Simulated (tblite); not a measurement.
## Geometry relaxation, with input and output: BSi₂PH₈O₃

System: BSi₂PH₈O₃, SMILES OB(O)O[SiH2]P[SiH3].
Method: GFN2-xTB geometry optimisation, gas phase (tblite 0.8.0).

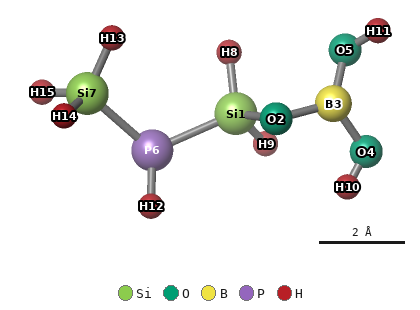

Fig. 1: The input geometry (ball-and-stick view, seen at a tilt; atoms are numbered from 1 in the order of the input).

## Results in brief

| quantity | value |
| --- | --- |
| outcome | converged |
| total energy | −644.6390 eV |
| hardware | 1 CPU thread, shared host |
| wall time | 7.2 s |
| peak memory | 0.18 GiB |

## The input
```
{"job": {"kind": "relax", "xc": "GFN2-xTB", "basis": "xTB"}, "charge": 0, "multiplicity": 1}
Si     0.303328    -0.192494    -0.893678
O      1.052775    -0.208210     0.653983
B      2.485789    -0.049205     0.387488
O      3.185674    -1.324397     0.117660
O      2.992162     1.086897    -0.369873
P     -1.782429    -0.822808    -0.849165
Si    -3.238110     0.769643    -0.497102
H      0.349340     1.219219    -1.358313
H      1.043281    -1.116760    -1.743112
H      2.616478    -2.073641     0.386863
H      3.757542     1.524404     0.131068
H     -2.046309    -2.041235    -0.107372
H     -2.531070     2.043362    -0.361644
H     -3.998797     0.476373     0.706482
H     -4.164417     0.763272    -1.659243
```

The first line tells a small driver script what to run in tblite; the rest is the geometry in Å.

Run as:
```bash
OMP_NUM_THREADS=1 python <driver script> task.json out
```

## Output
```
step      E/eV     max force
  0    -642.36666    3.566
  1    -643.01131    2.356
  2    -643.38999    2.215
  3    -643.46577    0.821
  4    -643.54700    0.699
  5    -643.67357    1.147
  6    -643.73287    1.069
  7    -643.84315    1.124
  8    -643.90762    1.309
  9    -643.98222    0.887
 10    -644.03551    0.637
 11    -644.06747    0.690
 12    -644.11382    0.679
 13    -644.15707    0.565
 14    -644.17929    0.492
 15    -644.20131    0.425
 16    -644.21904    0.396
 17    -644.23302    0.262
 18    -644.24161    0.346
 19    -644.25038    0.368
 20    -644.26355    0.490
 21    -644.28132    0.670
 22    -644.30338    0.682
 23    -644.32805    0.506
 24    -644.35117    0.297
 25    -644.36363    0.249
 26    -644.37399    0.275
 27    -644.38432    0.331
 28    -644.40043    0.383
 29    -644.42261    0.523
 30    -644.44913    0.512
 31    -644.45206    1.229
 32    -644.48282    0.340
 33    -644.48849    0.210
 34    -644.49749    0.252
 35    -644.50471    0.270
 36    -644.51357    0.271
 37    -644.51972    0.209
 38    -644.52519    0.173
 39    -644.53072    0.198
 40    -644.53568    0.206
 41    -644.53888    0.242
 42    -644.54225    0.167
 43    -644.54503    0.136
 44    -644.54756    0.141
 45    -644.55028    0.228
 46    -644.55323    0.196
 47    -644.55514    0.113
 48    -644.55641    0.076
 49    -644.55741    0.082
 50    -644.55851    0.115
 51    -644.55985    0.120
 52    -644.56127    0.100
 53    -644.56237    0.077
 54    -644.56292    0.052
 55    -644.56319    0.051
 56    -644.56347    0.058
 57    -644.56385    0.058
 58    -644.56438    0.056
 59    -644.56496    0.065
 60    -644.56538    0.054
 61    -644.56571    0.045
 62    -644.56592    0.035
 63    -644.56608    0.032
 64    -644.56625    0.033
 65    -644.56652    0.046
 66    -644.56691    0.053
 67    -644.56731    0.047
 68    -644.56754    0.031
 69    -644.56765    0.029
 70    -644.56775    0.028
 71    -644.56791    0.034
 72    -644.56818    0.037
 73    -644.56852    0.039
 74    -644.56881    0.033
 75    -644.56901    0.030
 76    -644.56916    0.029
 77    -644.56935    0.034
 78    -644.56966    0.036
 79    -644.57020    0.054
 80    -644.57106    0.092
 81    -644.57203    0.099
 82    -644.57273    0.067
 83    -644.57314    0.048
 84    -644.57347    0.040
 85    -644.57399    0.061
 86    -644.57468    0.072
 87    -644.57533    0.058
 88    -644.57577    0.040
 89    -644.57609    0.043
 90    -644.57635    0.043
 91    -644.57668    0.057
 92    -644.57721    0.070
 93    -644.57791    0.070
 94    -644.57871    0.060
 95    -644.57940    0.067
 96    -644.57986    0.064
 97    -644.58026    0.051
 98    -644.58077    0.046
 99    -644.58157    0.062
100    -644.58246    0.074
101    -644.58353    0.084
102    -644.58454    0.093
103    -644.58550    0.069
104    -644.58611    0.104
105    -644.58715    0.065
106    -644.58817    0.064
107    -644.58941    0.070
108    -644.59028    0.074
109    -644.59094    0.063
110    -644.59144    0.079
111    -644.59191    0.074
112    -644.59236    0.062
113    -644.59285    0.050
114    -644.59326    0.060
115    -644.59362    0.055
116    -644.59387    0.043
117    -644.59413    0.054
118    -644.59443    0.037
119    -644.59482    0.044
120    -644.59502    0.041
121    -644.59518    0.030
122    -644.59529    0.024
123    -644.59542    0.028
124    -644.59557    0.034
125    -644.59570    0.031
126    -644.59582    0.023
127    -644.59591    0.026
128    -644.59599    0.029
129    -644.59609    0.025
130    -644.59622    0.027
131    -644.59644    0.039
132    -644.59682    0.058
133    -644.59742    0.070
134    -644.59811    0.062
135    -644.59868    0.050
136    -644.59909    0.044
137    -644.59944    0.064
138    -644.59990    0.080
139    -644.60052    0.059
140    -644.60123    0.075
141    -644.60203    0.079
142    -644.60287    0.068
143    -644.60382    0.089
144    -644.60438    0.059
145    -644.60490    0.039
146    -644.60512    0.048
147    -644.60535    0.046
148    -644.60556    0.031
149    -644.60578    0.033
150    -644.60590    0.023
151    -644.60598    0.019
152    -644.60603    0.017
153    -644.60606    0.015
154    -644.60609    0.012
155    -644.60612    0.014
156    -644.60617    0.014
157    -644.60622    0.016
158    -644.60626    0.017
159    -644.60632    0.026
160    -644.60641    0.032
161    -644.60658    0.036
162    -644.60683    0.038
163    -644.60715    0.040
164    -644.60751    0.050
165    -644.60787    0.058
166    -644.60839    0.078
167    -644.60916    0.078
168    -644.61008    0.089
169    -644.61084    0.079
170    -644.61141    0.054
171    -644.61194    0.048
172    -644.61253    0.061
173    -644.61290    0.128
174    -644.61267    0.116
175    -644.61386    0.061
176    -644.61422    0.042
177    -644.61515    0.062
178    -644.61538    0.051
179    -644.61587    0.038
180    -644.61600    0.056
181    -644.61627    0.043
182    -644.61647    0.045
183    -644.61687    0.048
184    -644.61729    0.040
185    -644.61769    0.042
186    -644.61790    0.044
187    -644.61806    0.040
188    -644.61820    0.024
189    -644.61835    0.035
190    -644.61858    0.050
191    -644.61877    0.041
192    -644.61891    0.031
193    -644.61902    0.023
194    -644.61910    0.036
195    -644.61919    0.043
196    -644.61927    0.035
197    -644.61934    0.017
198    -644.61940    0.024
199    -644.61945    0.019
200    -644.61949    0.018
201    -644.61949    0.018
202    -644.62253    0.117
203    -644.62303    0.272
204    -644.62570    0.069
205    -644.62542    0.161
206    -644.62887    0.085
207    -644.62747    0.166
208    -644.63028    0.091
209    -644.63069    0.156
210    -644.63185    0.116
211    -644.62996    0.222
212    -644.63350    0.081
213    -644.63379    0.167
214    -644.63429    0.148
215    -644.63373    0.335
216    -644.63453    0.229
217    -644.63385    0.168
218    -644.63627    0.052
219    -644.63653    0.071
220    -644.63685    0.066
221    -644.63709    0.130
222    -644.63774    0.037
223    -644.63743    0.152
224    -644.63802    0.035
225    -644.63800    0.066
226    -644.63831    0.025
227    -644.63839    0.037
228    -644.63850    0.021
229    -644.63858    0.038
230    -644.63864    0.023
231    -644.63865    0.017
232    -644.63868    0.017
233    -644.63870    0.033
234    -644.63877    0.022
235    -644.63882    0.022
236    -644.63889    0.016
237    -644.63894    0.013
238    -644.63897    0.009
239    -644.63898    0.010
240    -644.63899    0.008
241    -644.63901    0.008
```

## Trajectory as extended XYZ (Å, eV, eV/Å), 7 of the 26 frames kept, from step=0 to step=241
```
15
Properties=species:S:1:pos:R:3:forces:R:3 step=0 energy=-642.36666
Si    0.3033   -0.1925   -0.8937    0.7780   0.6680   1.6520
O     1.0528   -0.2082    0.6540    2.1370   0.5580  -1.9600
B     2.4858   -0.0492    0.3875   -0.5060  -1.7120  -2.7400
O     3.1857   -1.3244    0.1177   -1.7110   2.1170   1.4680
O     2.9922    1.0869   -0.3699    0.6180  -0.7990   3.4190
P    -1.7824   -0.8228   -0.8492   -0.3210  -1.6970  -0.3690
Si   -3.2381    0.7696   -0.4971   -0.3460   0.1600   0.1050
H     0.3493    1.2192   -1.3583   -0.1320  -0.4690   0.0310
H     1.0433   -1.1168   -1.7431   -0.0780  -0.0650  -0.1300
H     2.6165   -2.0736    0.3869    0.5950   0.6570  -0.1910
H     3.7575    1.5244    0.1311   -1.4560  -0.9300  -1.3310
H    -2.0463   -2.0412   -0.1074    0.3510   1.4590  -0.3150
H    -2.5311    2.0434   -0.3616   -0.0470  -0.0130  -0.0660
H    -3.9988    0.4764    0.7065   -0.1570   0.0360   0.1720
H    -4.1644    0.7633   -1.6592    0.2760   0.0310   0.2550
15
Properties=species:S:1:pos:R:3:forces:R:3 step=40 energy=-644.53568
Si    0.1060   -0.1751   -1.5230    0.1860   0.0620  -0.0620
O     1.2651   -0.5764   -0.4691   -0.0440  -0.0470   0.0870
B     2.3934   -0.2262    0.1790    0.0980  -0.0730  -0.0850
O     3.1581   -1.1585    0.8194   -0.1540   0.1310   0.0190
O     2.8014    1.0656    0.1769   -0.0270   0.0480   0.0330
P    -1.7908   -1.0955   -0.7655    0.0360  -0.0250  -0.0120
Si   -3.1247    0.6608   -0.4236   -0.0130   0.0060   0.0370
H    -0.0286    1.2730   -1.7124    0.0720   0.0060   0.0280
H     0.5349   -0.8210   -2.7698   -0.1000   0.0020   0.0480
H     2.8153   -2.0511    0.8292   -0.0180   0.0190  -0.0720
H     3.6068    1.2345    0.6699   -0.0730  -0.0870  -0.0550
H    -1.3701   -1.1621    0.5466   -0.0010  -0.0300   0.0830
H    -2.4106    1.9304   -0.2450   -0.0340   0.0080  -0.0360
H    -3.8945    0.4076    0.7978    0.0060  -0.0240  -0.0280
H    -4.0366    0.7485   -1.5664    0.0660   0.0060   0.0160
15
Properties=species:S:1:pos:R:3:forces:R:3 step=80 energy=-644.57106
Si    0.1312   -0.1520   -1.5280    0.0220  -0.0290   0.0010
O     1.3172   -0.7354   -0.5910    0.0510   0.0730   0.0220
B     2.3683   -0.2903    0.1244   -0.0410  -0.0350   0.0050
O     3.1239   -1.1530    0.8557    0.0140  -0.0040  -0.0280
O     2.6731    1.0310    0.1355    0.0510  -0.0260   0.0160
P    -1.6947   -1.0595   -0.6099   -0.0230  -0.0070  -0.0010
Si   -3.1140    0.6463   -0.4197   -0.0120   0.0170  -0.0030
H     0.1421    1.3086   -1.6196    0.0020   0.0160   0.0230
H     0.3905   -0.7564   -2.8351   -0.0340  -0.0130  -0.0060
H     2.8570   -2.0700    0.8024   -0.0050   0.0120  -0.0020
H     3.4460    1.2342    0.6650   -0.0450   0.0120  -0.0180
H    -1.2384   -0.9689    0.6944   -0.0040   0.0010   0.0010
H    -2.4916    1.9542   -0.1928    0.0110   0.0170   0.0140
H    -3.9890    0.3465    0.7153   -0.0020  -0.0030  -0.0110
H    -3.8963    0.7191   -1.6528    0.0140  -0.0290  -0.0140
15
Properties=species:S:1:pos:R:3:forces:R:3 step=120 energy=-644.59502
Si    0.0423   -0.1416   -1.2446    0.0300   0.0230  -0.0160
O     1.3468   -0.7876   -0.5356    0.0020   0.0010   0.0120
B     2.4761   -0.3565    0.0575    0.0090   0.0050   0.0020
O     3.4055   -1.2367    0.5146   -0.0210   0.0050  -0.0080
O     2.6892    0.9748    0.2031    0.0280  -0.0010   0.0150
P    -1.6973   -0.9833   -0.1334   -0.0110  -0.0140   0.0070
Si   -3.1886    0.6113   -0.5632    0.0000   0.0030   0.0010
H     0.1212    1.3205   -1.3005   -0.0040  -0.0140   0.0000
H     0.0608   -0.7161   -2.5916   -0.0030   0.0050  -0.0030
H     3.1823   -2.1571    0.3826    0.0050  -0.0080   0.0010
H     3.5175    1.1888    0.6340   -0.0090  -0.0130  -0.0080
H    -1.3429   -0.5027    1.1147    0.0090   0.0070   0.0040
H    -2.7671    1.9456   -0.1276   -0.0170   0.0160  -0.0060
H    -4.4202    0.2595    0.1441    0.0010  -0.0070  -0.0100
H    -3.4003    0.6355   -2.0100   -0.0180  -0.0100   0.0100
15
Properties=species:S:1:pos:R:3:forces:R:3 step=170 energy=-644.61141
Si    0.0442    0.0726   -1.0719    0.0090  -0.0410   0.0230
O     1.3594   -0.6681   -0.4920    0.0220   0.0230   0.0000
B     2.5712   -0.3924    0.0255   -0.0180  -0.0110   0.0220
O     3.4265   -1.3898    0.3765   -0.0350  -0.0130  -0.0090
O     2.9531    0.8951    0.2177   -0.0170  -0.0350  -0.0030
P    -1.6441   -0.8305    0.0715    0.0270   0.0160   0.0080
Si   -3.2857    0.4692   -0.6770    0.0070   0.0130  -0.0230
H     0.1441    1.5317   -1.0046    0.0110   0.0020   0.0080
H    -0.0429   -0.3771   -2.4631    0.0220   0.0080  -0.0100
H     3.0969   -2.2775    0.2400   -0.0060   0.0240  -0.0140
H     3.8207    0.9682    0.6164    0.0160   0.0340  -0.0180
H    -1.4314   -0.1304    1.2464   -0.0090  -0.0080  -0.0080
H    -3.0225    1.9069   -0.5414   -0.0270  -0.0460  -0.0090
H    -4.4802    0.1217    0.0924   -0.0080   0.0210   0.0040
H    -3.4841    0.1550   -2.0923    0.0050   0.0140   0.0290
15
Properties=species:S:1:pos:R:3:forces:R:3 step=210 energy=-644.63185
Si    0.0536    0.2990   -0.6884    0.0100  -0.0010   0.0050
O     1.2946   -0.5902   -0.1557   -0.0550  -0.0140   0.0040
B     2.6227   -0.4128   -0.0059    0.0400  -0.0260   0.0140
O     3.4195   -1.4445    0.3779   -0.0390  -0.0140  -0.0050
O     3.1650    0.8073   -0.2327   -0.0600  -0.0290  -0.0050
P    -1.6888   -0.9059   -0.0062   -0.0070  -0.0290  -0.0210
Si   -3.3084    0.3381   -0.8794   -0.0850   0.0230  -0.0350
H     0.1066    1.6654   -0.1635    0.0020   0.0100   0.0050
H     0.1012    0.3328   -2.1515    0.0030   0.0020  -0.0200
H     2.9634   -2.2754    0.5176    0.0250   0.0710  -0.0090
H     4.1095    0.8386   -0.0869    0.0900   0.0130   0.0050
H    -1.7643   -0.3572    1.2584   -0.0030   0.0090   0.0330
H    -3.0705    1.7856   -0.7911   -0.0210  -0.0770  -0.0030
H    -4.5450    0.0099   -0.1575    0.0950   0.0300  -0.0590
H    -3.4339   -0.0364   -2.2915    0.0060   0.0320   0.0910
15
Properties=species:S:1:pos:R:3:forces:R:3 step=241 energy=-644.63901
Si    0.0467    0.3228   -0.6290    0.0010  -0.0010   0.0000
O     1.2789   -0.5613   -0.0636    0.0000   0.0000   0.0010
B     2.6222   -0.4182   -0.0702    0.0000   0.0000   0.0010
O     3.4229   -1.3720    0.4690   -0.0030  -0.0060   0.0010
O     3.1742    0.6898   -0.6185    0.0020   0.0010   0.0000
P    -1.6870   -0.9943   -0.1671    0.0000  -0.0020  -0.0020
Si   -3.3077    0.3766   -0.8211   -0.0050   0.0020  -0.0030
H     0.0407    1.6346    0.0269    0.0000   0.0010   0.0000
H     0.1559    0.5017   -2.0779    0.0000   0.0000  -0.0010
H     2.9598   -2.1273    0.8300    0.0030   0.0050  -0.0020
H     4.1314    0.7044   -0.5799   -0.0020   0.0000   0.0000
H    -1.7686   -0.6747    1.1748    0.0000   0.0010   0.0030
H    -3.1301    1.7657   -0.3889   -0.0010  -0.0030  -0.0010
H    -4.5588   -0.1354   -0.2611    0.0060   0.0010  -0.0040
H    -3.3548    0.3411   -2.2813    0.0000   0.0010   0.0080
```

Hardware: one thread of Arm Neoverse V1. The machine was shared with other jobs.
